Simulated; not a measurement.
# ZrPbO3 (model cell, started as cubic perovskite with Zr in the octahedra): following an unstable mode, part 2 of 3

Wanted: the energy along a soft mode of ZrPbO3 (model cell, started as cubic perovskite with Zr in the octahedra) and the structure at the end.

DFT PBEsol, scalar-relativistic, plane waves, PAW; PAW set soft_1.

So far, highest frequency on the path or at a solved wavevector (cm⁻¹): step 2 (response at finite wavevector) 834. Also lowest frequency on the path (cm⁻¹): step 2 -182.

## 5. Energy along the mode, all amplitudes (two of the runs are shown above)

An imaginary frequency means negative curvature, so the energy should fall and then rise again as anharmonic terms take over.

Numbers from this step:

```
depth at the lowest point sampled  : 37.45 meV/atom
largest atomic shift at that point : 0.32 Å
```

The energy from the parent by largest atomic shift:

```
largest atomic shift (Å)  energy from the parent (meV/atom)
                   0.000                                  0
                   0.040                             -0.934
                   0.080                              -3.66
                   0.140                              -10.6
                   0.220                              -23.2
                   0.320                              -37.5
                   0.450                              -34.9
                   0.600                               38.1
```

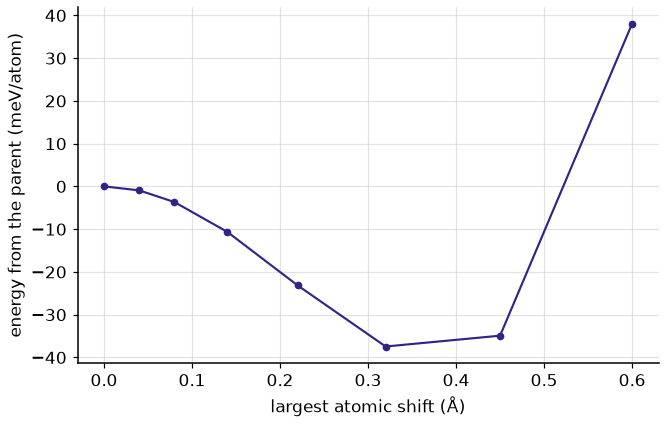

Energy from the parent against largest atomic shift.

Displacement at unit largest shift by atom:

```
atom   x (Å)   y (Å)   z (Å)   size
 Pb1   0.000   0.000   0.000  0.000
 Pb2   0.000   0.000   0.000  0.000
 Zr3   0.000   0.000   0.000  0.000
 Zr4   0.000   0.000   0.000  0.000
  O5  -0.707  -0.707   0.000  1.000
  O6   0.707   0.707   0.000  1.000
  O7   0.707   0.000   0.707  1.000
  O8  -0.707   0.000  -0.707  1.000
  O9   0.000  -0.707   0.707  1.000
 O10   0.000   0.707  -0.707  1.000
```

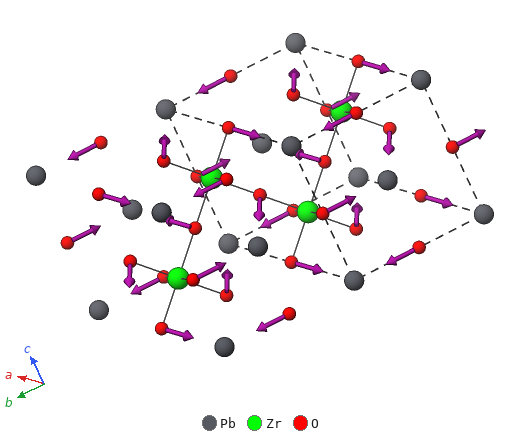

Displacement at unit largest shift as arrows, the longest 1.000 Å. 1×2×1 cells are drawn. Some periodic images of atoms are drawn too.

The lowest of the steps tried is at 0.32 Å, 37.5 meV/atom below the parent; the bottom of the well need not coincide with a step.

## 6. Relaxation from the frozen mode

Starting from the lowest point found, all atoms and the cell are let go, so that strain and other modes of the same symmetry can join in.

Contents of input.yaml:

```yaml
crystal:
  lattice:
    - [4.1411122054, 4.1411122054, 0.0]
    - [4.1411122054, 0.0, 4.1411122054]
    - [4.1411122054, 0.0, -4.1411122054]
  atoms:
    - { symbol: Pb, position: [0.0, 0.0, 0.0] }
    - { symbol: Pb, position: [0.0, 0.5, 0.5] }
    - { symbol: Zr, position: [0.5, 0.25, 0.75] }
    - { symbol: Zr, position: [0.5, 0.75, 0.25] }
    - { symbol: O, position: [0.4453590826, 0.0, 0.0] }
    - { symbol: O, position: [0.5546409174, 0.5, 0.5] }
    - { symbol: O, position: [0.0, 0.5546409174, 0.0] }
    - { symbol: O, position: [0.0, -0.0546409174, 0.5] }
    - { symbol: O, position: [0.4453590826, 0.0546409174, 0.5] }
    - { symbol: O, position: [0.5546409174, 0.4453590826, 0.0] }
kpoints:
  mp_grid: { grid: [8, 8, 8] }
hamiltonian:
  xc: pbesol
  pseudopotentials: { kind: paw, paw: { folder: soft_1 }, xc_functional: pbe }
scf:
  occupations: { method: fixed }
output:
  forces: true
  stress: true
  eigenvalues: true
relax:
  adjacent_minimum: "off"
  f_tol: 0.002
  max_steps: 120
  cell: { stress_tol: 0.03 }
```

The run is started by

```console
$ dft run input.yaml --threads 8 --pin off --max-ram 16384MiB --backend cpu --events-out ev --progress --plain --runs-dir out
```

Numbers of over 12 decimals in the logs are rounded to 6 here.

What it wrote:

```text
[...]
Crystal: 10 atoms, lattice volume = 142.030 Å³
Basis set: ecut = 420 eV, 2733 PW (Γ), exchange–correlation on 80×80×80 points (8 copies of the dense FFT grid, shifted against one another)
Bands: 54, of which v1, the nominal top of the filled ones, is band 44 counted from 1 (43 counted from 0)
Symmetry: 12 space group operations
[...]
k-points: 65 of 512
[...]
SCF iter   1: F=—  HF=-35148.627586 eV  |F-HF|=—  |Δ(HF+E_count)|=         —  Δρ=5.17e-2  dr2=6.51e0  ethr=3.10e-3  ⟨swp⟩=4.9  Hψ=11314  notcnv=0  defer=471
[...]
SCF iter   8: F=-35146.517849 eV  HF=-35146.517849 eV  |F-HF|=1.96e-8  |Δ(HF+E_count)|=   1.70e-7  Δρ=5.62e-6  dr2=4.74e-8  ethr=1.14e-10  ⟨swp⟩=13.0  Hψ=20951  notcnv=0
SCF 1 converged in 8 iterations: F = -35146.517849 eV  dr2 = 4.74e-8
[...]
relax step   1: F+E_penalty+E_count = -35146.51784865 eV  Δ(F+E_penalty+E_count) = +0.000e0 eV  max|allowed force component| = 1.197e-1 eV/Å  Δτ_max = 0.0000 Å  P = -2.130 GPa  Ω = 142.030 Å³  (8 SCF iters, dr2 threshold 1.00e-7 eV, accepted)
Crystal: 10 atoms, lattice volume = 138.293 Å³
Basis set: ecut = 420 eV, 2721 PW (Γ), exchange–correlation on 80×80×80 points (8 copies of the dense FFT grid, shifted against one another)
[...]
iter 1 solved again at ethr=2.22e-5 eV; its pass at ethr=3.10e-3 eV (dr2=1.95e-2 eV) is discarded
[...]
SCF iter   6: F=-35146.570739 eV  HF=-35146.570739 eV  |F-HF|=1.15e-8  |Δ(HF+E_count)|=   5.18e-7  Δρ=4.43e-6  dr2=2.15e-8  ethr=7.69e-10  ⟨swp⟩=2.0  Hψ=11282  notcnv=0
SCF 2 converged in 6 iterations: F = -35146.570739 eV  dr2 = 2.15e-8
relax step   2: F+E_penalty+E_count = -35146.57073872 eV  Δ(F+E_penalty+E_count) = -5.289e-2 eV  max|allowed force component| = 5.641e-2 eV/Å  Δτ_max = 0.0539 Å  P = +1.736 GPa  Ω = 138.293 Å³  energy of the carried Pulay correction = +7.733e-3 eV  (6 SCF iters, dr2 threshold 1.00e-6 eV, accepted)
Crystal: 10 atoms, lattice volume = 139.016 Å³
[...]
SCF iter   5: F=-35146.578261 eV  HF=-35146.578261 eV  |F-HF|=3.99e-8  |Δ(HF+E_count)|=   3.98e-7  Δρ=8.74e-6  dr2=9.42e-8  ethr=1.14e-9  ⟨swp⟩=12.9  Hψ=22055  notcnv=0
SCF 3 converged in 5 iterations: F = -35146.578261 eV  dr2 = 9.42e-8
[...]
relax step   3: F+E_penalty+E_count = -35146.57826076 eV  Δ(F+E_penalty+E_count) = -7.522e-3 eV  max|allowed force component| = 2.884e-2 eV/Å  Δτ_max = 0.0056 Å  P = +0.889 GPa  Ω = 139.016 Å³  energy of the carried Pulay correction = +6.221e-3 eV  (5 SCF iters, dr2 threshold 1.00e-6 eV, accepted)
[...]
relax step   4: F+E_penalty+E_count = -35146.58053980 eV  Δ(F+E_penalty+E_count) = -2.279e-3 eV  max|allowed force component| = 3.166e-3 eV/Å  Δτ_max = 0.0119 Å  P = -0.082 GPa  Ω = 139.630 Å³  energy of the carried Pulay correction = +4.942e-3 eV  (5 SCF iters, dr2 threshold 1.00e-6 eV, accepted)
[...]
relax step   5: F+E_penalty+E_count = -35146.58067657 eV  Δ(F+E_penalty+E_count) = -1.368e-4 eV  max|allowed force component| = 2.019e-4 eV/Å  Δτ_max = 0.0012 Å  P = -0.001 GPa  Ω = 139.582 Å³  energy of the carried Pulay correction = +5.043e-3 eV  (5 SCF iters, dr2 threshold 2.62e-8 eV, accepted)
[...]
relax step   6: F+E_penalty+E_count = -35146.57627419 eV  Δ(F+E_penalty+E_count) = +4.402e-3 eV  max|allowed force component| = 1.945e-4 eV/Å  Δτ_max = 0.0000 Å  P = -0.063 GPa  Ω = 139.582 Å³  stress off target by 8.42e-2 GPa  SCF on the basis re-selected at this cell (its energy is not comparable with the rows above)  (5 SCF iters)
[...]
relax step   7: F+E_penalty+E_count = -35146.57640574 eV  Δ(F+E_penalty+E_count) = -1.315e-4 eV  max|allowed force component| = 3.375e-5 eV/Å  Δτ_max = 0.0003 Å  P = -0.000 GPa  Ω = 139.525 Å³  energy of the carried Pulay correction = +1.174e-4 eV  (4 SCF iters, dr2 threshold 1.77e-8 eV, accepted)
[...]
SCF iter   5: F=-35146.576237 eV  HF=-35146.576237 eV  |F-HF|=7.28e-12  |Δ(HF+E_count)|=  3.64e-11  Δρ=7.83e-8  dr2=5.98e-12  ethr=1.00e-12  ⟨swp⟩=11.2  Hψ=17220  notcnv=0
SCF 8 converged in 5 iterations: F = -35146.576237 eV  dr2 = 5.98e-12
relax step   8: F+E_penalty+E_count = -35146.57623704 eV  Δ(F+E_penalty+E_count) = +1.687e-4 eV  max|allowed force component| = 3.839e-5 eV/Å  Δτ_max = 0.0000 Å  P = -0.001 GPa  Ω = 139.525 Å³  stress off target by 3.59e-3 GPa  SCF on the basis re-selected at this cell (its energy is not comparable with the rows above)  (5 SCF iters)
[...]
SCF converged after 5 iterations
Free energy (F): -35146.576237 eV
[...]
Internal energy: -35146.576237 eV  (E = F + TS)
E sigma→0 (E₀):  -35146.576237 eV
Fermi energy:    10.294867 eV
[...]
--- Forces (eV/Å), atoms counted from 1 ---
  atom   1  Pb     0.00000000    -0.00000000     0.00000000
  atom   2  Pb    -0.00000000     0.00000000    -0.00000000
  atom   3  Zr     0.00000000    -0.00000000     0.00000000
  atom   4  Zr     0.00000000    -0.00000000    -0.00000000
  atom   5  O      0.00003839     0.00003839     0.00000000
  atom   6  O     -0.00003839    -0.00003839    -0.00000000
  atom   7  O     -0.00003839    -0.00000000    -0.00003839
  atom   8  O      0.00003839     0.00000000     0.00003839
  atom   9  O      0.00000000     0.00003839    -0.00003839
  atom  10  O     -0.00000000    -0.00003839     0.00003839
  max |Σ_I F_I| component: 1.39e-17 eV/Å
--- Stress (GPa, compression-positive) ---
       -0.001256       0.001167       0.001167
        0.001167      -0.001256      -0.001167
        0.001167      -0.001167      -0.001256
  P = ⅓ Tr σ = -0.0013 GPa (-0.013 kbar)
--- Band table (eV; the first three rows and the last of 65) ---
  k-point 0: bands = [... 40 lower, 9.4495, 9.5340, 9.5340, 9.6980, 13.5650, 13.5709, 13.5709, 16.0844, ... 6 higher]
  k-point 1: bands = [... 40 lower, 9.4942, 9.5204, 9.5204, 9.7286, 13.6734, 13.7308, 13.7308, 15.5469, ... 6 higher]
  k-point 2: bands = [... 40 lower, 9.4153, 9.4153, 9.6213, 9.7429, 13.8017, 14.1376, 14.1376, 14.4608, ... 6 higher]
  k-point 64: bands = [... 40 lower, 9.0421, 9.2818, 9.3737, 9.8517, 13.4504, 13.9241, 14.3884, 14.5391, ... 6 higher]
--- Relaxed structure (6 steps of the walk, 6 accepted, 2 SCFs on fresh bases) ---
  F+E_penalty+E_count = -35146.57623704 eV   max|allowed force component| = 3.839e-5 eV/Å   (the final SCF, on the basis selected at the relaxed cell)
  cell:  # Å, volume = 139.5252 Å³
    - [4.131239, 4.131239, 5.204170427930421e-18]
    - [4.131239, 0.0, 4.131239]
    - [4.102105, 0.029134, -4.102105]
  atoms:
    - { symbol: Pb, position: [-1.3090712334137098e-19, 0, 1.3221619457478458e-19] }
    - { symbol: Pb, position: [-1.1519648082658485e-19, 0.5, 0.500000] }
    - { symbol: Zr, position: [0.500000, 0.250000, 0.750000] }
    - { symbol: Zr, position: [0.500000, 0.75, 0.250000] }
    - { symbol: O, position: [0.433305, 6.852679006456332e-19, -6.950713485193956e-19] }
    - { symbol: O, position: [0.566695, 0.500000, 0.500000] }
    - { symbol: O, position: [-4.336808689942018e-19, 0.566695, 0.0] }
    - { symbol: O, position: [4.336808689942018e-19, -0.066695, 0.5] }
    - { symbol: O, position: [0.433305, 0.066695, 0.5] }
    - { symbol: O, position: [0.566695, 0.433305, 0.0] }
```

Wall time 28 s (8 threads of Arm Neoverse V2, shared host); peak memory 0.88 GiB.

Relaxation path:

```
step  energy less that of the first step (eV)  largest force component (eV/Å)  pressure (GPa)  volume (Å³)
   1                                   0.0000                          0.1197           -2.13       142.03
   2                                  -0.0529                          0.0564            1.74       138.29
   3                                  -0.0604                          0.0288            0.89       139.02
   4                                  -0.0627                          0.0032           -0.08       139.63
   5                                  -0.0628                          0.0002            0.00       139.58
  6*                                  -0.0584                          0.0002           -0.06       139.58
   7                                  -0.0586                          0.0000            0.00       139.53
  8*                                  -0.0584                          0.0000            0.00       139.53
```

Relaxation steps marked * repeat the geometry before them on a plane-wave basis chosen anew for their cell, so energy and pressure can jump there.

The run keeps the 12 symmetry operations that it works with, so distortions that break them were not tested.

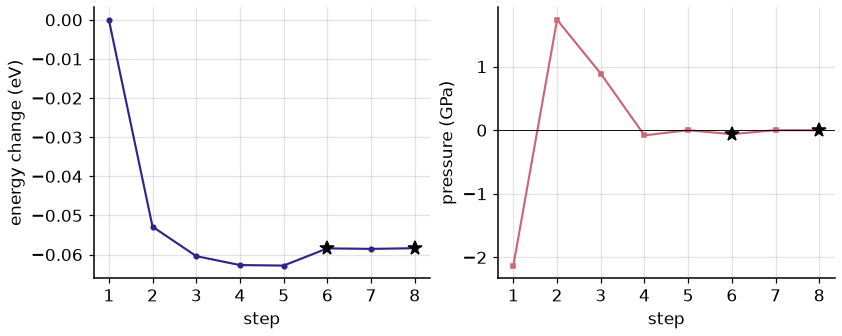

Energy and pressure along the relaxation. Stars mark steps on a basis chosen anew.

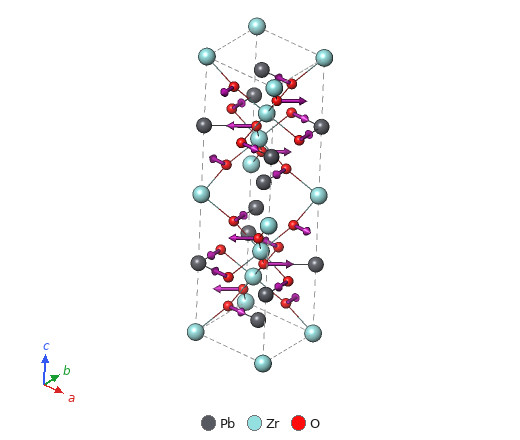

Displacements in the relaxation, exaggerated, measured against the changing cell; the longest in the cell stands for 0.07 Å. Bonds to atoms that aren't drawn are left out. Some periodic images of atoms are drawn too.

```
conventional cell, symmetrised  before   after  change
                         a (Å)   5.856   5.842  -0.2 %
                         b (Å)   5.856   5.842  -0.2 %
                         c (Å)  14.345  14.160  -1.3 %
              volume (Å³/atom)   14.20   13.95  -1.8 %
```

The atoms that moved most (Å, as changes of fractional coordinates times the final cell):

```
atom      dx      dy      dz  length
  O5  -0.050  -0.050   0.000   0.070
  O9   0.000  -0.050   0.050   0.070
  O8  -0.050   0.000  -0.050   0.070
  O7   0.050   0.000   0.050   0.070
 O10   0.000   0.050  -0.050   0.070
  O6   0.050   0.050   0.000   0.070
```

This step gave:

- pressure: -0.001256 GPa
- gap on the k-mesh: 2.691 eV
- volume per atom: 13.95 Å³

The distorted start has space group R-3c; the relaxation ends in R-3c.

## 7. The new phase in its own primitive cell

The relaxed structure is symmetrised, reduced to its primitive cell and relaxed tightly, as its phonons need.

Contents of input.yaml:

```yaml
crystal:
  lattice:
    - [2.9212274417, 1.6865714499, 4.7198829015]
    - [-2.9212274417, 1.6865714499, 4.7198829015]
    - [0.0, -3.3731428997, 4.7198829015]
  atoms:
    - { symbol: Pb, position: [0.75, 0.75, 0.75] }
    - { symbol: Pb, position: [0.25, 0.25, 0.25] }
    - { symbol: Zr, position: [0.5, 0.5, 0.5] }
    - { symbol: Zr, position: [0.0, 0.0, 0.0] }
    - { symbol: O, position: [0.1833045072, 0.75, 0.3166954928] }
    - { symbol: O, position: [0.8166954928, 0.25, 0.6833045072] }
    - { symbol: O, position: [0.3166954928, 0.1833045072, 0.75] }
    - { symbol: O, position: [0.6833045072, 0.8166954928, 0.25] }
    - { symbol: O, position: [0.25, 0.6833045072, 0.8166954928] }
    - { symbol: O, position: [0.75, 0.3166954928, 0.1833045072] }
kpoints:
  mp_grid: { grid: [6, 6, 6] }
hamiltonian:
  xc: pbesol
  pseudopotentials: { kind: paw, paw: { folder: soft_1 }, xc_functional: pbe }
scf:
  occupations: { method: fixed }
output:
  forces: true
  stress: true
  eigenvalues: true
relax:
  adjacent_minimum: "off"
  f_tol: 0.001
  max_steps: 60
  cell: { stress_tol: 0.01 }
```

What it wrote:

```text
[...]
Crystal: 10 atoms, lattice volume = 139.525 Å³
Basis set: ecut = 420 eV, 2727 PW (Γ), exchange–correlation on 80×80×80 points (8 copies of the dense FFT grid, shifted against one another)
Bands: 54, of which v1, the nominal top of the filled ones, is band 44 counted from 1 (43 counted from 0)
Symmetry: 12 space group operations
[...]
k-points: 32 of 216
[...]
- { symbol: Zr, position: [0.5, 0.5, 0.500000] }
    - { symbol: Zr, position: [0.0, 0.0, 0.0] }
    - { symbol: O, position: [0.183305, 0.75, 0.316695] }
    - { symbol: O, position: [0.8166954928, 0.25, 0.683305] }
    - { symbol: O, position: [0.316695, 0.183305, 0.75] }
    - { symbol: O, position: [0.6833045072, 0.816695, 0.250000] }
    - { symbol: O, position: [0.250000, 0.6833045072, 0.816695] }
    - { symbol: O, position: [0.750000, 0.3166954928, 0.183305] }
[key lines of the parts left out:]
SCF converged after 5 iterations
Free energy (F): -35146.576371 eV
Fermi energy:    10.294877 eV
P = ⅓ Tr σ = -0.0010 GPa (-0.010 kbar)
```

Wall time 4 s (8 threads); peak memory 0.74 GiB; 29 s of CPU time.

Little changed from the start: no atom moved by 0.005 Å and no cell edge by 0.1 %.

This step gave:

```yaml
pressure: -0.001011 GPa
direct_gap_on_mesh: 2.691 eV
```

The largest force component left is 0.045 meV/Å and the pressure is -0.001 GPa, within the tolerances set. The cell now holds 13.95 Å³/atom.

(Part 2 of 3 ends here.)

[Logs are printed without paths, hosts, clocks, repeated set-up lines and the standing remarks that a program may print on its own settings, such as how far it seeks lower states.]

[Hosts, paths, dates, database ids (printed as entryN), source tags and the programs' standing remarks are cut or masked in the printed files.]
